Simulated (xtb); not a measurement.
# GFN2-xTB run of GaH2ClO2 (SMILES [OH][Ga]([OH])[Cl])

What is the vertical ionisation energy of GaH2ClO2 at GFN2-xTB? 

The calculation is run with xtb 6.7.1.

6 further runs of the same task are left out: 6 set aside as unsound or not needed.

**1. The molecule**

GaH2ClO2: 6 atoms, total charge 0, spin state singlet. As SMILES, `[OH][Ga]([OH])[Cl]`. The shape is that of a PBE0-D4/def2-TZVP optimisation. This is one conformer, not always the lowest.

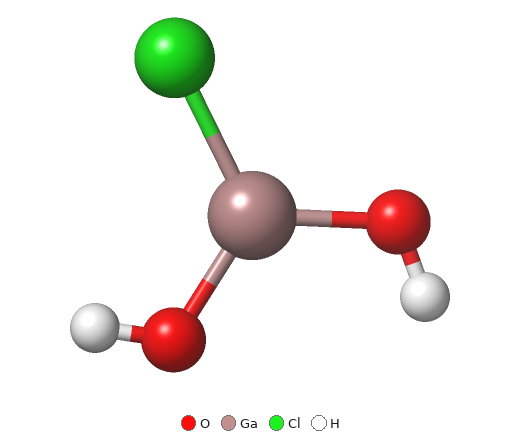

The structure, seen from a chosen angle (oxygen red, gallium pink, chlorine green, hydrogen white).

**2. Energy and gradient at GFN2-xTB**

File input.xyz:

```xyz
6

O     -0.31890000     1.42840000    -0.31050000
Ga    -0.08350000    -0.31700000    -0.11270000
O      1.06600000    -0.91380000     1.08750000
Cl    -1.15850000    -1.71450000    -1.29250000
H     -0.96230000     1.65620000    -0.98570000
H      1.49930000    -0.20320000     1.56770000
```

Launch:

```sh
$ xtb input.xyz --gfn 2 --grad | tee run.log
```

The log of the run (excerpt; [...] marks lines left out):

```text
* xtb version 6.7.1
[...]
          :  # basis functions                  30          :
[...]
          :  # electrons                        24          :
[...]
          :  Hamiltonian                  GFN2-xTB          :
[...]
          :  net charge                          0          :
          :  unpaired electrons                  0          :
[...]
   *** convergence criteria satisfied after 13 iterations ***
[...]
         ::                     SUMMARY                     ::
         :::::::::::::::::::::::::::::::::::::::::::::::::::::
         :: total energy             -15.025540863819 Eh    ::
         :: gradient norm              0.017731757138 Eh/a0 ::
         :: HOMO-LUMO gap              4.093187337061 eV    ::
         ::.................................................::
         :: SCC energy               -15.069775958361 Eh    ::
         :: -> isotropic ES            0.065502960453 Eh    ::
         :: -> anisotropic ES         -0.002828993582 Eh    ::
         :: -> anisotropic XC         -0.001058127036 Eh    ::
         :: -> dispersion             -0.002922805463 Eh    ::
         :: repulsion energy           0.044235094542 Eh    ::
         :: add. restraining           0.000000000000 Eh    ::
         :: total charge               0.000000000000 e     ::
         :::::::::::::::::::::::::::::::::::::::::::::::::::::
[...]
        12        2.0000           -0.4584687             -12.4756 (HOMO)
        13                         -0.3080468              -8.3824 (LUMO)
[...]
     #   Z          covCN         q      C6AA      α(0)
     1   8 O        1.561    -0.413    21.166     6.207
     2  31 Ga       2.329     0.145   215.067    32.888
     3   8 O        1.562    -0.398    20.872     6.164
     4  17 Cl       0.792    -0.021    99.718    15.276
     5   1 H        0.816     0.338     0.615     1.231
     6   1 H        0.819     0.350     0.586     1.202
[...]
     #   Z sym  total        # sym  WBO       # sym  WBO       # sym  WBO
 ---------------------------------------------------------------------------
     1   8 O    2.307 --     2 Ga   1.204     5 H    0.847     4 Cl   0.155
                             3 O    0.101
     2  31 Ga   3.770 --     4 Cl   1.250     3 O    1.249     1 O    1.204
     3   8 O    2.326 --     2 Ga   1.249     6 H    0.837     4 Cl   0.134
                             1 O    0.101
     4  17 Cl   1.545 --     2 Ga   1.250     1 O    0.155     3 O    0.134
     5   1 H    0.886 --     1 O    0.847
     6   1 H    0.878 --     3 O    0.837
 ---------------------------------------------------------------------------
[...]
molecular dipole:
                 x           y           z       tot (Debye)
 q only:       -0.153       0.479      -0.148
   full:       -0.151       0.555      -0.144       1.506
molecular quadrupole (traceless):
[...]
          | TOTAL ENERGY              -15.025540863819 Eh   |
          | GRADIENT NORM               0.017731757138 Eh/α |
          | HOMO-LUMO GAP               4.093187337061 eV   |
           -------------------------------------------------
[...]
```

Standard error:

```text
normal termination of xtb
```

Run time: 0.025 s. Hardware: 1 thread of AMD EPYC 9R45 (Zen 5), shared host.

**3. The doublet cation**

File .CHRG:

```
1
```

File .UHF:

```
1
```

File coord:

```
$coord angs
    -0.3189000     1.4284000    -0.3105000  O
    -0.0835000    -0.3170000    -0.1127000  Ga
     1.0660000    -0.9138000     1.0875000  O
    -1.1585000    -1.7145000    -1.2925000  Cl
    -0.9623000     1.6562000    -0.9857000  H
     1.4993000    -0.2032000     1.5677000  H
$end
```

Launch:

```sh
$ xtb --json --grad --gfn2 -- coord > coord.out
```

The log of the run (excerpt; [...] marks lines left out):

```text
* xtb version 6.7.1
[...]
          :  # basis functions                  30          :
[...]
          :  # electrons                        23          :
[...]
          :  Hamiltonian                  GFN2-xTB          :
[...]
          :  net charge                          1          :
          :  unpaired electrons                  1          :
[...]
   *** convergence criteria satisfied after 26 iterations ***
[...]
         ::                     SUMMARY                     ::
         :::::::::::::::::::::::::::::::::::::::::::::::::::::
         :: total energy             -14.439592968973 Eh    ::
         :: gradient norm              0.028416681561 Eh/a0 ::
         :: HOMO-LUMO gap              4.644026438592 eV    ::
         ::.................................................::
         :: SCC energy               -14.483828063514 Eh    ::
         :: -> isotropic ES            0.157613561926 Eh    ::
         :: -> anisotropic ES         -0.007858363659 Eh    ::
         :: -> anisotropic XC         -0.002451977877 Eh    ::
         :: -> dispersion             -0.002621823754 Eh    ::
         :: repulsion energy           0.044235094542 Eh    ::
         :: add. restraining           0.000000000000 Eh    ::
         :: total charge               1.000000000000 e     ::
         :::::::::::::::::::::::::::::::::::::::::::::::::::::
[...]
        12        1.1019           -0.7086922             -19.2845 (HOMO)
        13                         -0.5380274             -14.6405 (LUMO)
[...]
     #   Z          covCN         q      C6AA      α(0)
     1   8 O        1.561    -0.258    18.349     5.780
     2  31 Ga       2.329     0.296   211.243    32.594
     3   8 O        1.562    -0.262    18.418     5.790
     4  17 Cl       0.792     0.393    88.072    14.356
     5   1 H        0.816     0.409     0.467     1.072
     6   1 H        0.819     0.422     0.445     1.046
[...]
molecular dipole:
                 x           y           z       tot (Debye)
 q only:       -0.829      -0.576      -0.923
   full:       -1.018      -0.746      -1.129       4.305
molecular quadrupole (traceless):
[...]
          | TOTAL ENERGY              -14.439592968973 Eh   |
          | GRADIENT NORM               0.028416681561 Eh/α |
          | HOMO-LUMO GAP               4.644026438592 eV   |
           -------------------------------------------------
[...]
```

Standard error:

```text
normal termination of xtb
```

It took 0.021 s on 1 thread of AMD EPYC 9R45 (Zen 5), shared host.

**4. Summary of results**

At GFN2-xTB:

| quantity | value |
| --- | --- |
| singlet GaH2ClO2: total energy | -15.02554 Eh |
| singlet GaH2ClO2: dipole moment | 1.51 D |
| singlet GaH2ClO2: HOMO energy | -12.48 eV |
| singlet GaH2ClO2: LUMO energy | -8.38 eV |
| singlet GaH2ClO2: HOMO–LUMO gap | 4.09 eV |
| singlet GaH2ClO2: dispersion energy | -7.67 kJ/mol |
| singlet GaH2ClO2: largest force on an atom | 0.515 eV/Å |
| singlet GaH2ClO2: mean polarisability (D4 model) | 63.0 bohr³ |
| doublet cation: total energy | -14.43959 Eh |
| doublet cation: HOMO energy (partly filled) | -19.28 eV |
| doublet cation: LUMO energy | -14.64 eV |
| doublet cation: dispersion energy | -6.88 kJ/mol |
| doublet cation: largest force on an atom | 0.757 eV/Å |
| doublet cation: mean polarisability (D4 model) | 60.6 bohr³ |
| vertical ionisation energy (to the doublet cation) | 15.944 eV |

The vertical ionisation energy comes to 15.94 eV (368 kcal/mol). The largest force (singlet GaH2ClO2) is 0.51 eV/Å: the shape isn't a stationary point for this species at this level. xTB total energies overstate such differences by several eV unless an empirical shift is taken off; none is applied here. Mulliken charges (singlet GaH2ClO2) run from -0.41 on O1 to +0.35 on H6.
